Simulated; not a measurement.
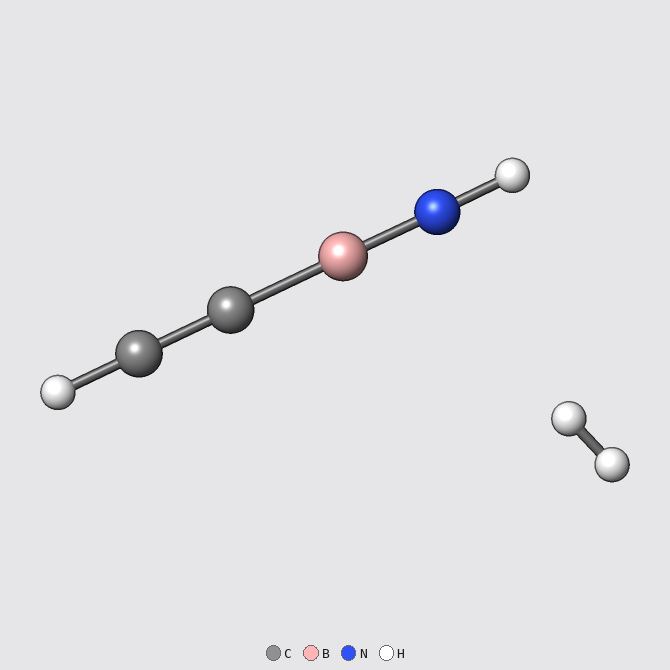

The picture comes from a calculation with the program.

The picture shows a molecular structure as a ball-and-stick model. Every bond is drawn as one stick, whatever its order.

Describe the molecule.

It has 8 atoms: 2 carbon, 4 hydrogen, 1 boron and 1 nitrogen (C2H4BN). Judged by distances it falls into 2 fragments: C2H2BN, H2. The point group is Cs. All atoms lie on one plane. Coordination: 2 C linear; 1 B linear; 1 N linear.

A run of the PBE0-D4/def2-TZVP calculation behind this (8 atoms in its input) took 33 s of wall time on 2 threads of Intel Xeon Platinum 8259CL. The host was shared, and the program was a development build.
